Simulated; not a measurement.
# Geometry relaxation, with input and output: Mg

- system: Mg (Fm-3m, 1 atom in the cell)
- method: DFT, PBE, PAW with the program's default frozen-core files, scalar-relativistic, no spin polarisation

The structure was built on a prototype by a generator; it need not be a known phase. It belongs to a series of runs on one base structure; here: cell relaxed at zero pressure. Figures and captions count atoms from 1; the log counts them from 0 in places.

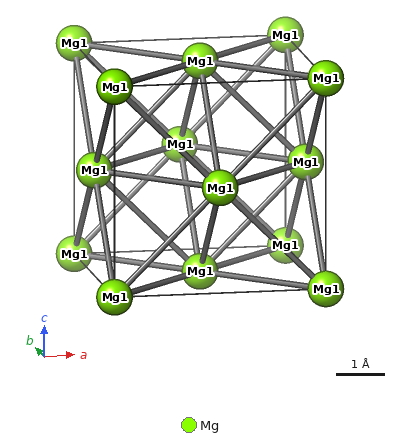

Fig. 1: The structure as given in the input (ball-and-stick view of the cell 4 times as large as that of the calculation, set on its symmetry axes, seen slightly off an axis; atoms are numbered from 1 in the order of the input). An atom can appear more than once, as a periodic image. Near neighbours in the periodic cell (some may lie outside the picture): Mg has 12 Mg at 3.19 Å.

Input file:
```yaml
crystal:
  lattice:
    - [0.0, 2.2550831578, 2.2550831578]
    - [2.2550831578, 0.0, 2.2550831578]
    - [2.2550831578, 2.2550831578, 0.0]
  atoms:
    - { symbol: Mg, position: [0.0, 0.0, 0.0] }
kpoints:
  mp_grid: { grid: [15, 15, 15] }
scf:
  occupations: { method: fermi_dirac, width: 0.08 }
hamiltonian:
  xc: pbe
  pseudopotentials: { kind: paw }
output:
  forces: true
  stress: true
relax:
  f_tol: 0.005
  max_steps: 40
  cell: {}
```

Command:
```bash
dft run input.yaml --threads 1 --pin off --max-ram 3584MiB --backend cpu --events-out ev --progress --plain --runs-dir out
```

The program's output:
```
Engine: dft, aarch64-unknown-linux-gnu
Pseudopotentials: kind: paw
Pseudopotential: Mg, paw, valence charge 10, recommended cutoff 420 eV (normal), Mg.paw
Functional definition: PBE
  parameter kappa = 0.804
  parameter beta = 0.06672455060314922
  exchange = pbe_x(kappa = kappa, mu = beta*pi^2/3)
  correlation = pbe_c(beta = beta)
Crystal: 1 atoms, lattice volume = 22.936 Å³
Basis set: ecut = 420 eV, 459 PW (Γ), exchange–correlation on 48×48×48 points (8 copies of the dense FFT grid, shifted against one another)
Bands: 9, of which v1, the nominal top of the filled ones, is band 5 counted from 1 (4 counted from 0)
Symmetry: 48 space group operations
Space group: Fm-3m (ITA 225), of the structure as read, at distance tolerance 2.8e-5 Å
k-points: 120 of 3375
Non-local potential: Mg, projectors of the file, l = 0: 3, l = 1: 2, l = 2: 1
PAW form: soft (Blöchl's): semilocal exchange-correlation on the pseudo side does not see the compensation charge
PAW one-centre angular grid: Mg, 110 points (default); XC on 64 Gauss nodes
Initial density: superposition of atomic densities (neutral atoms: chi_scale 0, normalization atom), corrected by the library's trained network
Initial wavefunctions: pseudopotential atomic-orbital guess
Functional: x = pbe(κ = 0.804, μ = 0.2195149727645171), c = pbe(β = 0.06672455060314922)
SCF iter   1: F=—  HF=-1923.793879 eV  |F-HF|=—  |Δ(HF+E_count)|=         —  Δρ=4.45e-4  dr2=1.88e-5  ethr=1.77e-3  ⟨swp⟩=5.5  Hψ=7631  notcnv=0
preconditioner: auto → none  [metal: Δε(μ)=0.083 eV  Ē_g=9.902 eV  σ=0.080 eV  W_gap=0.24  n_scr=0 (ndim 8)  ℏωp=11.0 eV  f_vac=0.000  D(μ)=0.49/eV (n_scr^D=0)]
SCF iter   2: F=—  HF=-1923.794007 eV  |F-HF|=—  |Δ(HF+E_count)|=   1.28e-4  Δρ=2.66e-4  dr2=7.96e-6  ethr=1.88e-7  ⟨swp⟩=2.8  Hψ=2741  notcnv=0
SCF iter   3: F=—  HF=-1923.794015 eV  |F-HF|=—  |Δ(HF+E_count)|=   7.69e-6  Δρ=6.92e-5  dr2=4.53e-7  ethr=7.96e-8  ⟨swp⟩=2.0  Hψ=1561  notcnv=0
SCF iter   4: F=—  HF=-1923.794015 eV  |F-HF|=—  |Δ(HF+E_count)|=   1.24e-7  Δρ=2.76e-5  dr2=6.53e-8  ethr=4.53e-9  ⟨swp⟩=2.1  Hψ=1683  notcnv=0
iter 5 did not close the SCF: its close was put off for the readings that it lacked (scf_convergence_deferred on its scf_iter line)
SCF iter   5: F=-1923.794015 eV  HF=-1923.794015 eV  |F-HF|=5.33e-9  |Δ(HF+E_count)|=   6.62e-8  Δρ=6.80e-6  dr2=4.54e-9  ethr=6.53e-10  ⟨swp⟩=2.0  Hψ=1560  notcnv=0
SCF iter   6: F=-1923.794015 eV  HF=-1923.794015 eV  |F-HF|=7.23e-11  |Δ(HF+E_count)|=   3.28e-9  Δρ=7.04e-7  dr2=5.66e-11  ethr=4.54e-11  ⟨swp⟩=1.9  Hψ=3239  notcnv=0
SCF 1 converged in 6 iterations: F = -1923.794015 eV  dr2 = 5.66e-11
  greatest PAW one-centre occupation: 1.000 electrons in one spin orbital (limit 2), on the Mg atom at site 0 (counted from 0), in its partial waves of l = 0
relax step   1: F+E_penalty+E_count = -1923.79401503 eV  Δ(F+E_penalty+E_count) = +0.000e0 eV  max|allowed force component| = 0.000e0 eV/Å  Δτ_max = 0.0000 Å  P = +0.295 GPa  Ω = 22.936 Å³  (6 SCF iters, dr2 threshold 1.00e-7 eV, accepted)
Crystal: 1 atoms, lattice volume = 23.077 Å³
Initial density: handed on by an earlier stage of this run
Initial wavefunctions: those handed on with the density
iter 1 solved again at ethr=3.86e-9 eV; its pass at ethr=3.10e-3 eV (dr2=3.86e-7 eV) is discarded
SCF iter   1: F=—  HF=-1923.794180 eV  |F-HF|=—  |Δ(HF+E_count)|=         —  Δρ=3.90e-5  dr2=4.28e-7  ethr=3.86e-9  ⟨swp⟩=3.3  Hψ=10272  notcnv=0
preconditioner: auto → none  [metal: Δε(μ)=0.087 eV  Ē_g=9.864 eV  σ=0.080 eV  W_gap=0.26  n_scr=0 (ndim 8)  ℏωp=10.9 eV  f_vac=0.000  D(μ)=0.49/eV (n_scr^D=0)]
SCF iter   2: F=—  HF=-1923.794176 eV  |F-HF|=—  |Δ(HF+E_count)|=   4.40e-6  Δρ=2.00e-5  dr2=1.11e-7  ethr=3.86e-9  ⟨swp⟩=1.5  Hψ=1355  notcnv=0
SCF iter   3: F=-1923.794175 eV  HF=-1923.794175 eV  |F-HF|=3.59e-11  |Δ(HF+E_count)|=   3.67e-7  Δρ=1.06e-6  dr2=1.20e-10  ethr=1.00e-9  ⟨swp⟩=3.9  Hψ=2896  notcnv=0
SCF 2 converged in 3 iterations: F = -1923.794175 eV  dr2 = 1.20e-10
relax step   2: F+E_penalty+E_count = -1923.79417528 eV  Δ(F+E_penalty+E_count) = -1.603e-4 eV  max|allowed force component| = 0.000e0 eV/Å  Δτ_max = 0.0000 Å  P = +0.076 GPa  Ω = 23.077 Å³  energy of the carried Pulay correction = -2.621e-6 eV  (3 SCF iters, dr2 threshold 1.00e-7 eV, accepted)
Crystal: 1 atoms, lattice volume = 23.126 Å³
iter 1 solved again at ethr=4.69e-10 eV; its pass at ethr=3.10e-3 eV (dr2=4.69e-8 eV) is discarded
SCF iter   1: F=—  HF=-1923.794190 eV  |F-HF|=—  |Δ(HF+E_count)|=         —  Δρ=1.30e-5  dr2=4.98e-8  ethr=4.69e-10  ⟨swp⟩=3.3  Hψ=10283  notcnv=0
preconditioner: auto → none  [metal: Δε(μ)=0.088 eV  Ē_g=9.851 eV  σ=0.080 eV  W_gap=0.26  n_scr=0 (ndim 8)  ℏωp=10.9 eV  f_vac=0.000  D(μ)=0.49/eV (n_scr^D=0)]
SCF iter   2: F=—  HF=-1923.794186 eV  |F-HF|=—  |Δ(HF+E_count)|=   3.35e-6  Δρ=6.86e-6  dr2=1.34e-8  ethr=1.44e-10  ⟨swp⟩=2.2  Hψ=3699  notcnv=0
SCF iter   3: F=-1923.794186 eV  HF=-1923.794186 eV  |F-HF|=1.59e-12  |Δ(HF+E_count)|=   4.44e-8  Δρ=4.25e-7  dr2=1.96e-11  ethr=1.34e-10  ⟨swp⟩=3.9  Hψ=2892  notcnv=0
SCF 3 converged in 3 iterations: F = -1923.794186 eV  dr2 = 1.96e-11
relax step   3: F+E_penalty+E_count = -1923.79418613 eV  Δ(F+E_penalty+E_count) = -1.084e-5 eV  max|allowed force component| = 0.000e0 eV/Å  Δτ_max = 0.0000 Å  P = +0.001 GPa  Ω = 23.126 Å³  energy of the carried Pulay correction = -3.531e-6 eV  (3 SCF iters, dr2 threshold 1.44e-8 eV, accepted)
Initial wavefunctions: pseudopotential atomic-orbital guess (no wavefunctions were taken with the density)
iter 1 solved again at ethr=1.48e-8 eV; its pass at ethr=3.10e-3 eV (dr2=1.48e-6 eV) is discarded
SCF iter   1: F=—  HF=-1923.794191 eV  |F-HF|=—  |Δ(HF+E_count)|=         —  Δρ=3.97e-5  dr2=7.67e-9  ethr=1.48e-8  ⟨swp⟩=3.8  Hψ=10891  notcnv=0
preconditioner: auto → none  [metal: Δε(μ)=0.088 eV  Ē_g=9.850 eV  σ=0.080 eV  W_gap=0.26  n_scr=0 (ndim 8)  ℏωp=10.9 eV  f_vac=0.000  D(μ)=0.49/eV (n_scr^D=0)]
SCF iter   2: F=—  HF=-1923.794189 eV  |F-HF|=—  |Δ(HF+E_count)|=   2.22e-6  Δρ=1.99e-5  dr2=1.90e-9  ethr=7.67e-11  ⟨swp⟩=1.6  Hψ=1246  notcnv=0
SCF iter   3: F=-1923.794189 eV  HF=-1923.794189 eV  |F-HF|=2.50e-11  |Δ(HF+E_count)|=   3.04e-7  Δρ=2.12e-7  dr2=2.50e-12  ethr=1.00e-12  ⟨swp⟩=4.2  Hψ=4547  notcnv=0
SCF 4 converged in 3 iterations: F = -1923.794189 eV  dr2 = 2.50e-12
relax step   4: F+E_penalty+E_count = -1923.79418949 eV  Δ(F+E_penalty+E_count) = -3.366e-6 eV  max|allowed force component| = 0.000e0 eV/Å  Δτ_max = 0.0000 Å  P = +0.001 GPa  Ω = 23.126 Å³  stress off target by 7.52e-4 GPa  SCF on the basis re-selected at this cell (its energy is not comparable with the rows above)  (3 SCF iters)
```

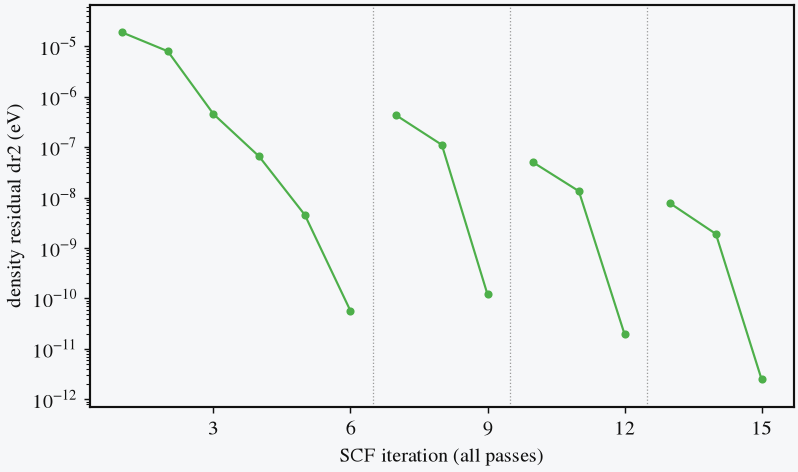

Fig. 2: Convergence of the self-consistent field: density residual dr2 against the SCF iteration. The dotted lines part the SCF passes of the relaxation: geometry steps, rejected trials and re-solves on a re-selected basis. The passes take 6, 3, 3 and 3 iterations.

```
basis re-selected at this cell: Δ(F+E_penalty+E_count) = -3.366e-6 eV, ΔP = -0.000 GPa vs the last step (what re-selecting the basis moved, of the pressure what is left beyond the Pulay correction that the steps carried, after the strain that the cell walked since its last selection, with what the two solves' SCF thresholds leave and, on support functions, any second-order correction that the steps lacked; it is no measure of the basis error at this ecutwfc). This SCF's stress stands 7.52e-4 GPa from its target on what of the cell is left free (relax.cell.stress_tol is 5.00e-2 GPa) and its largest allowed force component is 0.00e0 eV/Å (relax.f_tol is 5.00e-3 eV/Å): within both
SCF converged after 3 iterations
Free energy (F): -1923.794189 eV
Harris-Foulkes:  -1923.794189 eV  (|F-HF|=2.50e-11)
Internal energy: -1923.784067 eV  (E = F + TS)
E sigma→0 (E₀):  -1923.789128 eV
Entropy (-TS):   -0.010123 eV (-10.123 meV/atom)
Fermi energy:    5.554104 eV
--- Per-component energies (eV) ---
  E_band       = -358.072144
  E_kinetic    = 74.793672
  E_local      = -1623.312184  (includes V_loc(G=0)·N_el)
  E_nonlocal   = 95.733416
  E_hartree    = 579.837794
  E_xc         = -28.380358
  E_vxc        = -36.610281  (∫ρ·V_xc dr)
  E_paw        = -292.561270  (= ΣΔE_a)
  E_vpaw       = -28.352401  (= ΣTr[D̂ρ^β])
  E_aug_tail   = -0.000004  (compensation charges beyond the density's cutoff)
  E_ewald      = -729.895132
  E_smearing   = -0.010123  (= −TS)
  E_closure    = 0.000000  (closes the sum)
  Σ components = -1923.794189   (vs F -1923.794189, Δ=0.00e0)
--- Forces (eV/Å), atoms counted from 1 ---
  atom   1  Mg     0.00000000     0.00000000    -0.00000000
  max |Σ_I F_I| component: 4.52e-32 eV/Å
--- Stress (GPa, compression-positive) ---
        0.000752       0.000000       0.000000
        0.000000       0.000752      -0.000000
        0.000000       0.000000       0.000752
  P = ⅓ Tr σ = 0.0008 GPa (0.008 kbar)
--- Relaxed structure (3 steps of the walk, 3 accepted, 1 SCFs on fresh bases) ---
  F+E_penalty+E_count = -1923.79418949 eV   max|allowed force component| = 0.000e0 eV/Å   (the final SCF, on the basis selected at the relaxed cell)
  cell:  # Å, volume = 23.1261 Å³
    - [-3.0467737263105123e-34, 2.261297052537898, 2.261297052537898]
    - [2.261297052537898, 4.127251346645429e-33, 2.261297052537898]
    - [2.261297052537898, 2.261297052537898, 1.6825177201982285e-33]
  atoms:
    - { symbol: Mg, position: [0.0, 0.0, 0.0] }
```

Trajectory as extended XYZ (Å, eV, eV/Å), 4 frames, from step=1 to step=4:
```
1
Lattice="0.0000 2.2551 2.2551 2.2551 0.0000 2.2551 2.2551 2.2551 0.0000" Properties=species:S:1:pos:R:3:forces:R:3 step=1 energy=-1923.79401 pressure_GPa=0.30
Mg    0.0000    0.0000    0.0000    0.0000   0.0000   0.0000
1
Lattice="0.0000 2.2597 2.2597 2.2597 0.0000 2.2597 2.2597 2.2597 0.0000" Properties=species:S:1:pos:R:3:forces:R:3 step=2 energy=-1923.79417 pressure_GPa=0.08
Mg    0.0000    0.0000    0.0000    0.0000   0.0000   0.0000
1
Lattice="0.0000 2.2613 2.2613 2.2613 0.0000 2.2613 2.2613 2.2613 0.0000" Properties=species:S:1:pos:R:3:forces:R:3 step=3 energy=-1923.79419 pressure_GPa=0.00
Mg    0.0000    0.0000    0.0000    0.0000   0.0000   0.0000
1
Lattice="0.0000 2.2613 2.2613 2.2613 0.0000 2.2613 2.2613 2.2613 0.0000" Properties=species:S:1:pos:R:3:forces:R:3 step=4 energy=-1923.79419 pressure_GPa=0.00
Mg    0.0000    0.0000    0.0000    0.0000   0.0000   0.0000
```

Key numbers:

```csv
quantity,value
outcome,converged
space group (tolerance 0.01 Å),Fm-3m (225)
electrons treated,10
free energy,−1923.7942 eV
Fermi energy,5.554 eV
pressure,0.00 GPa
final volume,23.13 Å³
largest force (length of the vector) at the end,under 0.001 eV/Å
final cell,"a = 3.198 Å, b = 3.198 Å, c = 3.198 Å, α = 60.00°, β = 60.00°, γ = 60.00°"
hardware,"1 thread of Arm Neoverse V2, 112 GiB of memory available, shared host"
wall time,4.2 s
peak memory,0.28 GiB
```
